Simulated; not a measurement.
# C2H5B···HF: what the fields show

```xyz
10

B    -0.0225    0.1450   -0.0272
F     1.5472    0.1949   -0.8721
C    -0.8281    0.4156   -1.1708
H     0.7130   -0.0908   -1.4557
C     0.2101   -0.3771    1.3974
H    -1.8580    0.0764   -1.2095
H    -0.5640    1.1153   -1.9595
H     0.7793   -1.3089    1.4179
H    -0.7464   -0.5343    1.9013
H     0.7691    0.3639    1.9783
```

A transition-state structure; geometry: PBE0-D4/def2-TZVP.

Method: RKS PBE0-D4/def2-TZVPP.

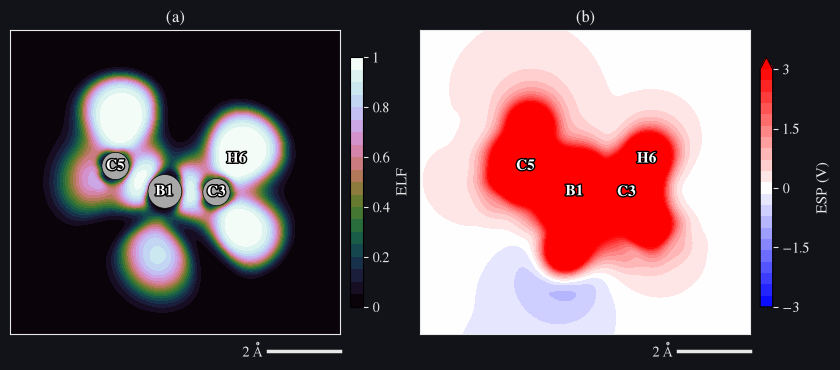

Figure 1. (a) electron localisation function; (b) molecular electrostatic potential on the plane of atoms C3, B1 and C5. Grey discs cover the atomic cores in the ELF map.

Read the bonding off the picture.

- The section cuts through B, C and H sites.
- C–B (1.42 Å): the ELF peaks at about 0.95 between the atoms, as expected for a covalent bond.
- C–B (1.54 Å): the ELF peaks at about 0.95 between the atoms; a covalent bond.
- C–H (1.09 Å): the ELF climbs to about 1 towards the hydrogen, as it does in any bond to H: a covalent bond by its length.
- The ELF also peaks beside F2, away from the bonds: lone-pair regions.
- Outside the dense part of the complex the potential is most negative (−0.8 V) near F2, which lies off the plane.

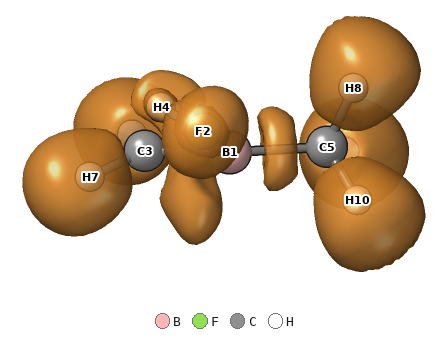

Figure 2. Isosurface of the ELF at 0.8 (orange), seen from one side. Core shells and regions of very low density are left out.

Where are the electrons localised?

The ELF exceeds this value in two regions between bonded B–C atoms (shared pairs), five regions around hydrogen nuclei and one joined region spread over several atoms (F, H), in which their bonds and any lone pairs are merged. Profiles from the grid: B1···H4 (1.62 Å): the ELF climbs to about 0.85 towards the hydrogen.

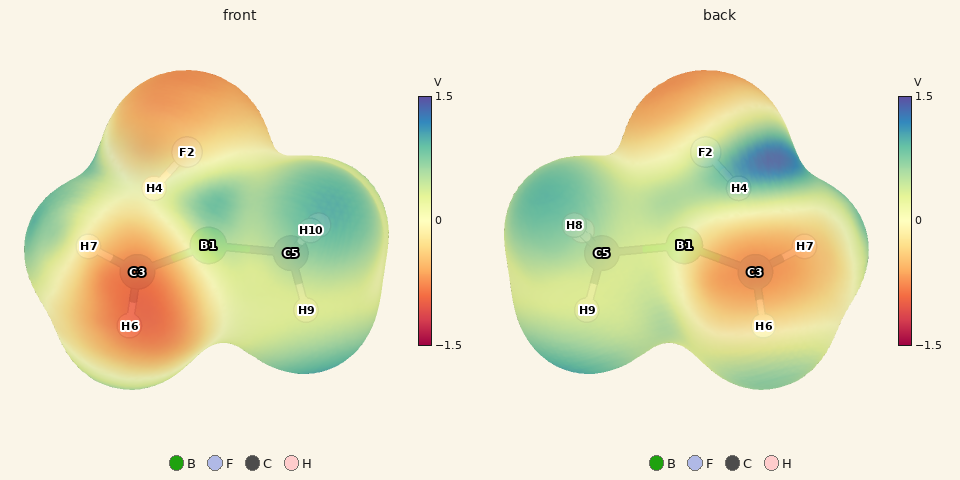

Figure 3. The molecular electrostatic potential painted on the density surface at 0.002 e/bohr³, seen from the front and from behind; red is negative and blue positive.

Which sites attract a positive test charge, and which a negative one?

A positive charge is drawn to the negative regions and a negative charge to the positive ones. The most negative region (about −0.9 V, or −21 kcal/mol for a unit charge) lies over the π face of C3, the most positive (about +1.3 V, or +30 kcal/mol for a unit charge) over H4.

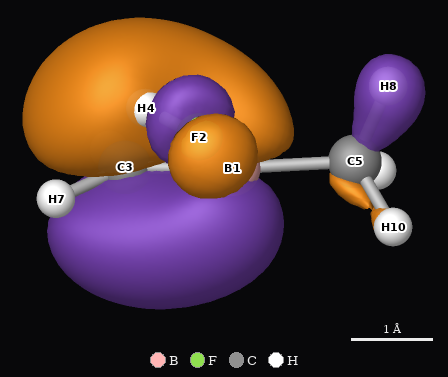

Figure 4. The HOMO at ±0.1 Å⁻³ᐟ² (orange and purple are the two phases), seen from one side.

Where does this orbital lie, and at what energy?

It lies mainly on C3 (about 50 %), B1 (about 25 %), F2 (about 10 %) and H4 (about 5 %). Its energy is −6.75 eV.

Run time: the PBE0-D4/def2-TZVPP run behind this (10 atoms in its input) took 1.2 s on 4 threads of Intel Xeon Platinum 8375C. The command was `dft run in.yaml --threads 4 --pin off --events-out ev --progress --plain --max-ram 9574MiB`. The host was shared, and the program was a development build.
